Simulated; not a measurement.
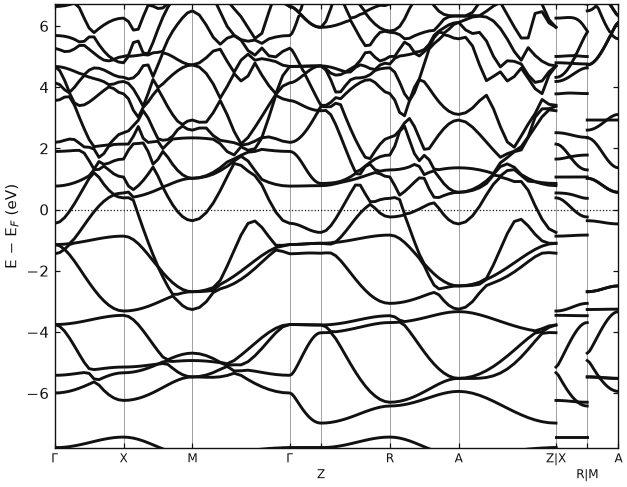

Band structure. Energies are counted from the Fermi level.

**What lattice type does the k path imply?**

A primitive tetragonal lattice: the path Γ–X–M–Γ–Z–R–A–Z|X–R|M–A runs through the special points of its Brillouin zone.

The material is MgBe2S3, space group P4/mmm, 6 atoms in the cell.

Computed with an electronic-structure code: DFT PBE, scalar-relativistic, plane waves, PAW, no spin polarisation, 10×10×6 k mesh, 420 eV cutoff, Gaussian smearing of 0.1 eV.

**Does this material conduct, going by its bands?**

A metal: 2 bands cross the Fermi level along this path.

The structure is an invented one, so it need not be a known or stable phase.

Timing: the PBE single point behind this (6 atoms in its input) took 98 s of wall time on one thread of Arm Neoverse V1, with a peak memory of 0.59 GiB. The host was shared with other jobs. The program was a development build.
